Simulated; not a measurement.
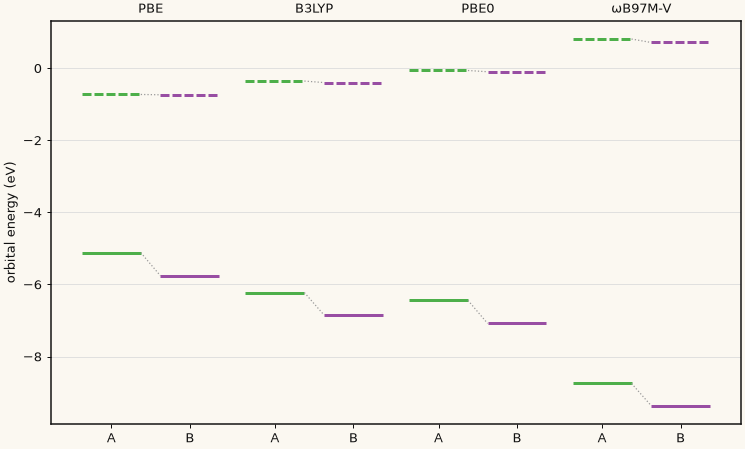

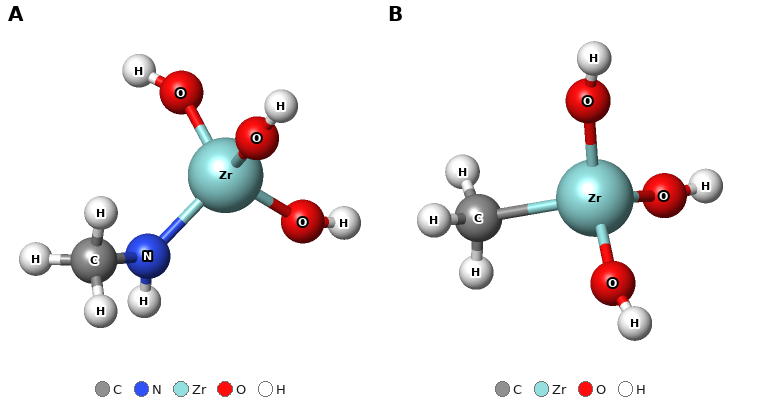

One change: A, CH₇NO₃Zr (SMILES C[NH][Zr]([OH])([OH])[OH]), becomes B, CH₆O₃Zr (SMILES [CH3][Zr]([OH])([OH])[OH]). CH₄N (bound through N) on Zr is replaced by CH₃. HOMO (solid) and LUMO (dashed) computed in def2-TZVPP at PBE0-D4/def2-TZVP geometries, both minima by their frequencies, gas phase. Empty levels above zero depend strongly on the basis.

> What does the change do to HOMO and LUMO?

PBE: the HOMO falls by 0.64 eV, the LUMO hardly moves, and the separation goes from 4.39 to 5.02 eV. B3LYP: the HOMO falls by 0.62 eV, the LUMO falls by 0.04 eV, and the separation goes from 5.87 to 6.45 eV. PBE0: the HOMO falls by 0.64 eV, the LUMO falls by 0.04 eV, and the separation goes from 6.38 to 6.98 eV. ωB97M-V: the HOMO falls by 0.62 eV, the LUMO falls by 0.10 eV, and the separation goes from 9.56 to 10.08 eV.

> Do the functionals agree on the effect?

They agree on the direction for both levels; the HOMO shift lies between −0.64 and −0.62 eV and the LUMO shift between −0.10 and −0.01 eV, while the separations themselves differ by up to 5.2 eV between functionals.

Caveats: core potentials past krypton; one conformer of each flexible molecule.
